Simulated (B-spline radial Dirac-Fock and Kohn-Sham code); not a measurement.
Protactinium in charge state +3 (Pa³⁺) ([Rn] 5f2), inside a Watson sphere of charge −3 and radius 3 Å that stands in for a crystal. Level of theory: Dirac–Fock ΔSCF energies in intermediate coupling of the two holes, Coulomb rates, valence shells as spectators; calculated with a B-spline radial code.

What should this plot look like? The Auger multiplet of an M4 hole with both final holes in N67, broadened by 0.30 eV full width and differentiated. Kinetic energies count from the vacuum level; very weak lines are left out. Lines are named by their largest jj component, which in light atoms can differ from the customary names.

The strongest line is M4-N6N7 J=6 at 2.8259 keV (51 % of the multiplet), followed by M4-N6N6 J=4 at 2.8236 keV (20 %), M4-N6N7 J=5 at 2.8346 keV (11 %), M4-N6N7 J=4 at 2.8328 keV (7.4 %). The lines shown span 2.807 keV to 2.835 keV.

The computed plot:

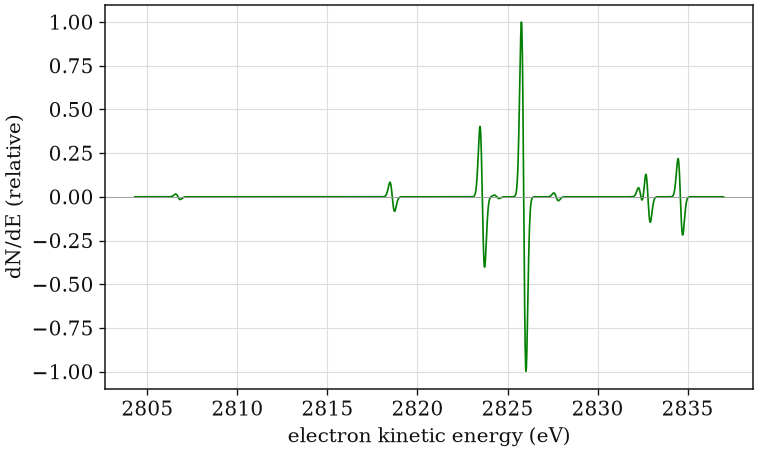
